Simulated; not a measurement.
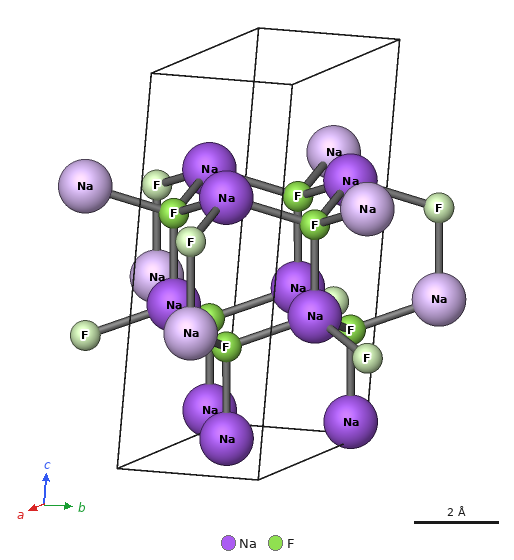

An orthographic ball-and-stick view of the structure, slightly off an axis. The parallelepiped is the conventional unit cell. Atoms outside the box are added where they are bonded to one inside, in fainter colours.

> What ratio of elements does the structure have?

Na₃F₂. The cell holds 6 Na, 4 F, counting shared atoms by their share.

> State the lattice type.

Base-centred monoclinic.

> State the space group and its number.

Cm (No. 8), with Na on 2a, Na on 2a, Na on 2a, F on 2a and F on 2a.

> Which atoms are bonded to F?

Each F has four Na in a tetrahedral arrangement at about 2.2 Å.

> Does the bonding give isolated units, chains, sheets or a framework?

The contacts within bonding distance build Na3F2 layers parallel to (001).

The structure comes from a textbook structure type filled with these elements (whether it is the usual form wasn't checked). It is drawn as it came out of a relaxation with DFT PBE, scalar-relativistic, plane waves, PAW.

The PBE cell relaxation behind this (5 atoms in its input) took 2.3 min (wall time) on one thread of Arm Neoverse V2, with a peak memory of 0.6 GiB. The host was shared, so the time is rough. The program was a development build.
